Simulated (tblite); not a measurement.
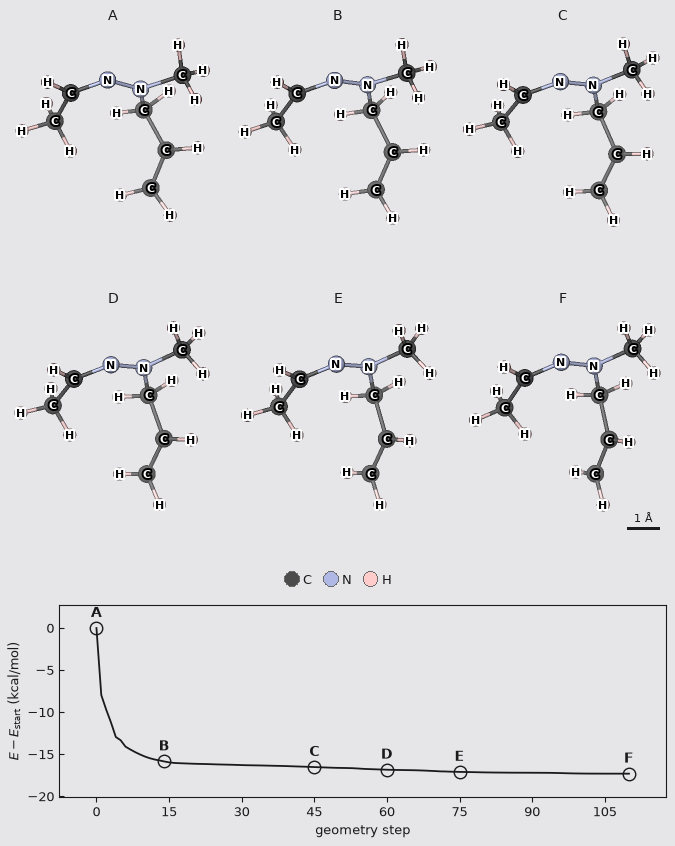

Frames of a relaxation of C6H12N2, marked on the history of the run. Style: ball-and-stick. Shown at a tilt.

All numbers below come from GFN2-xTB geometry optimisation, gas phase in tblite. 

Q: What happens along the run?

A: Over 110 geometry steps the energy falls by 17.3 kcal/mol. An H atom moves most after the best rigid fit: 0.97 Å. Largest moves by element: H 0.97 Å, C 0.38 Å, N 0.24 Å. Near-neighbour distances that change, for instance: C–H 1.148 → 1.087 Å, C–N 1.504 → 1.444 Å, C–C 1.470 → 1.506 Å, C–H 1.114 → 1.084 Å. Bond angles that change, for instance: N–C–H 120.2° → 109.7°, C–C–N 105.5° → 113.7°, H–C–H 116.7° → 108.7°. Groups turn about C–C by about 30°, C–N by about 25°. Cost: 0.57 s on 1 thread of Arm Neoverse V2 (shared host). From step 0 to 14: an H atom moves most (0.21 Å), energy −15.8 kcal/mol. From step 14 to 45: an H atom moves most (0.29 Å), energy −0.67 kcal/mol. From step 45 to 60: an H atom moves most (0.31 Å), energy −0.31 kcal/mol. From step 60 to 75: an H atom moves most (0.29 Å), energy −0.26 kcal/mol. From step 75 to 110: H atoms move most (0.23 Å), energy −0.21 kcal/mol.
